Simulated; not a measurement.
# Ag on the Na site in NaCl: how the atoms around it move

Ag on the Na site in NaCl, a crystal with space group Fm3̄m: charge state +1, in a supercell of 64 atoms whose total spin moment was set to 1 μB. The atoms were relaxed with LDA.

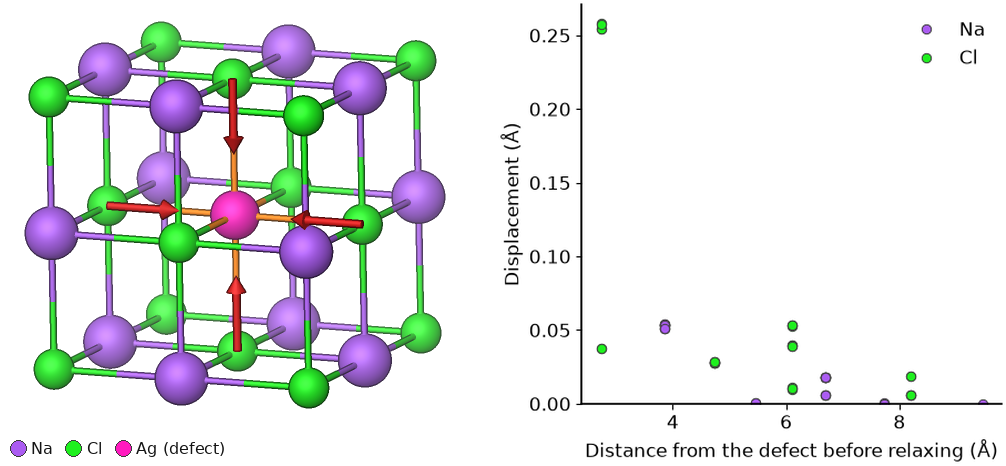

Left: the surroundings of the defect before relaxing, with arrows 6 times as long as the displacements. Right: how far each other atom moves.

The nearest neighbours of the Ag atom are six Cl. Some of them move toward it and others away: Cl from 2.73 Å to 2.47–2.77 Å. The largest displacement of another atom is 0.26 Å; beyond 5.5 Å, half the shortest distance between a defect and its periodic image, no atom moves by more than 0.06 Å.

Cost of the run (relaxation of atoms, LDA, spin-polarised, Na31AgCl32, 64 atoms, charge +1, k-mesh 1×1×1, cutoff 420 eV): 3.6 min of wall time on 4 threads of Arm Neoverse V1, shared host.
